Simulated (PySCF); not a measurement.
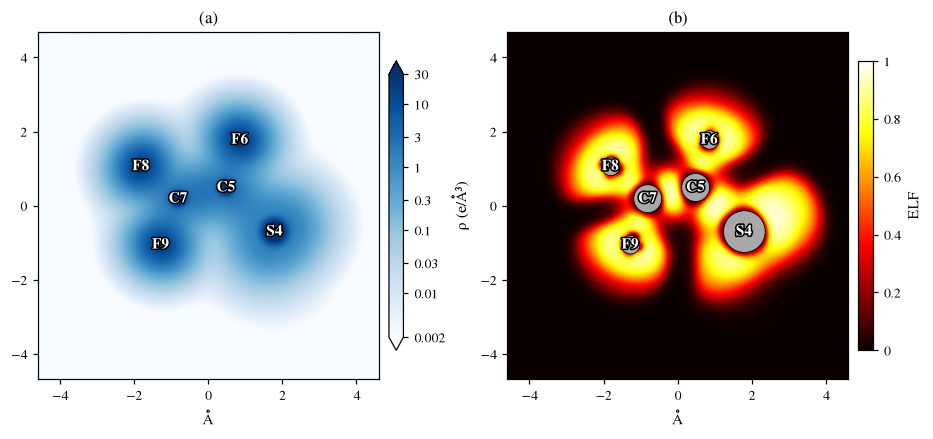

*C4H2BF3S (SMILES C#CBSC(F)=C(F)F). (a) total electron density; (b) ELF on the plane of atoms S4, C5 and F6. Grey discs cover the atomic cores in the ELF map.*

Geometry: GFN2-xTB.

Level of theory: CAM-B3LYP/def2-SVPD, SCF density, gas phase (PySCF 2.14.0).

```yaml
atoms:
  - { symbol: C, position_ang: [0.3978, 0.3787, -2.5108] }
  - { symbol: C, position_ang: [0.9927, -0.0612, -1.5582] }
  - { symbol: B, position_ang: [1.7152, -0.5970, -0.3625] }
  - { symbol: S, position_ang: [1.0529, -0.4259, 1.2803] }
  - { symbol: C, position_ang: [-0.4908, 0.4039, 1.0066] }
  - { symbol: F, position_ang: [-0.6024, 1.6195, 1.5579] }
  - { symbol: C, position_ang: [-1.5201, -0.1131, 0.3435] }
  - { symbol: F, position_ang: [-2.6780, 0.4923, 0.1258] }
  - { symbol: F, position_ang: [-1.5041, -1.3163, -0.2121] }
  - { symbol: H, position_ang: [-0.1073, 0.7540, -3.3537] }
  - { symbol: H, position_ang: [2.7495, -1.1323, -0.4289] }
```

**Interpret the plot.**

- Atoms in the plane: S, C and F.
- C–F (1.32 Å): ρ at the midpoint is about 2.4 e/Å³; the ELF peaks at about 0.85 between the atoms; a shared but strongly polarised pair.
- C–S (1.77 Å): ρ is about 1.3 e/Å³ halfway; the ELF peaks at about 0.95 between the atoms, as expected for a shared electron pair.
- C–C (1.33 Å): ρ at the midpoint is about 2.3 e/Å³; the ELF peaks at about 0.90 between the atoms; a short, multiple covalent bond.
- The ELF also peaks beside F9, S4, F8 and F6, away from the bonds: lone-pair regions.

The TDDFT CAM-B3LYP/def2-SVPD run behind this (11 atoms in its input) took 2.1 min of wall time on one thread of Intel Xeon at 2.5 GHz, with a peak memory of 0.95 GiB. The host was shared with other jobs.
